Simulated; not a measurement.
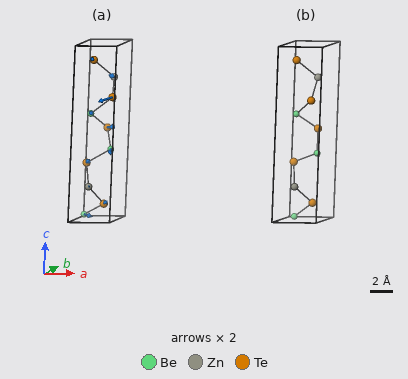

The structure of crystalline Be3Zn2Te5 (a generated structure, set up in P1) (coarse preliminary run) before (left) and after (right) a relaxation, at one scale. The blue arrows give the displacements (the part carried along by the change of the cell is left out), 2 times their true length.

The picture is a ball-and-stick view of the cell of the calculation, reduced to other axes, seen slightly off an axis. Lengths and directions refer to the drawn axes.

Level of theory: DFT PBE, scalar-relativistic, plane waves, PAW. Settings: plane-wave cutoff 420 eV; k-point mesh 6 × 6 × 6; occupations gaussian; smearing width 0.2 eV; no spin polarisation; cell and atoms relaxed; force threshold 0.025 eV/Å; at most 60 steps.

Q: Describe what moved and what it gained.

A: The run was cut off at its time limit before the relaxation converged, so the last structure is only a point on the way. A Te atom moves most relative to the cell: 0.73 Å in a general direction near −a. Largest moves by element: Te 0.73 Å, Be 0.45 Å, Zn 0.39 Å. The volume changes by +7.1 %, with a 3.858 → 4.108 Å (+6.5 %), b 3.896 → 4.034 Å (+3.5 %), c 16.315 → 16.267 Å (−0.3 %), α 83.6° → 86.1°, β 88.6° → 89.5°, γ 61.3° → 58.3°. Among the contacts that change: Be–Te 2.858 → 3.812 Å, Be–Te 2.935 → 3.713 Å, Be–Te 2.987 → 3.745 Å, Be–Te 2.858 → 3.541 Å. Among the angles between lasting bonds that change: Te–Be–Te 169.3° → 138.9°, Te–Be–Te 171.8° → 141.8°, Be–Te–Be 91.8° → 121.3°. The space group stays P1 (No. 1). After 5 geometry steps the energy has fallen by 1.540 eV per cell of the calculation. The largest force component goes from 2 to 0.41 eV/Å. The pressure goes from 1.57 to −0.01 GPa. The run took 9.7 min on 4 threads of Arm Neoverse N1, on a shared host, peak memory 1.5 GiB.
